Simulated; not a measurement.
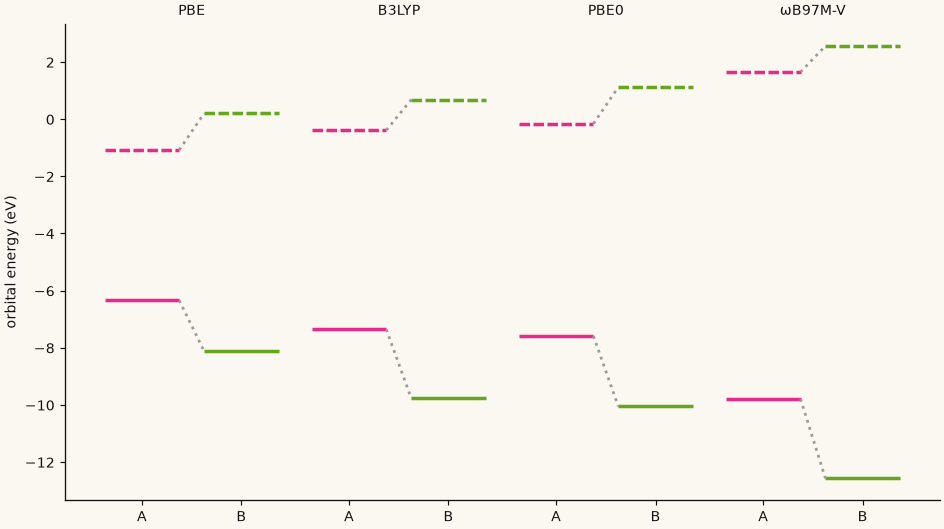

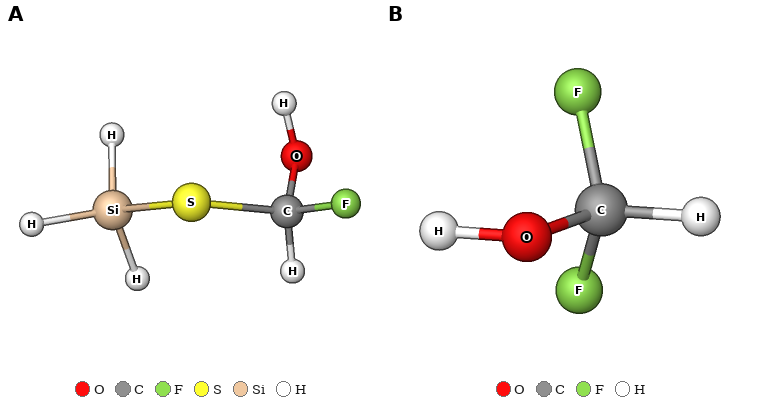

One change: A, CH₅FOSSi (SMILES O[C@@H](F)S[SiH3]), becomes B, CH₂F₂O (SMILES OC(F)F). SiH₃S (bound through S) on C is replaced by F. HOMO (solid) and LUMO (dashed) computed in def2-TZVPP at PBE0-D4/def2-TZVP geometries, both minima by their frequencies, gas phase. Empty levels above zero depend strongly on the basis.

Question: What does the change do to HOMO and LUMO?

Answer: PBE: the HOMO falls by 1.78 eV, the LUMO rises by 1.28 eV, and the separation goes from 5.26 to 8.33 eV. B3LYP: the HOMO falls by 2.41 eV, the LUMO rises by 1.07 eV, and the separation goes from 6.97 to 10.45 eV. PBE0: the HOMO falls by 2.46 eV, the LUMO rises by 1.28 eV, and the separation goes from 7.43 to 11.17 eV. ωB97M-V: the HOMO falls by 2.77 eV, the LUMO rises by 0.91 eV, and the separation goes from 11.44 to 15.13 eV.

Question: Do the functionals agree on the effect?

Answer: They agree on the direction for both levels; the HOMO shift lies between −2.77 and −1.78 eV and the LUMO shift between 0.91 and 1.28 eV, while the separations themselves differ by up to 6.8 eV between functionals.

Note: one conformer of each flexible molecule.
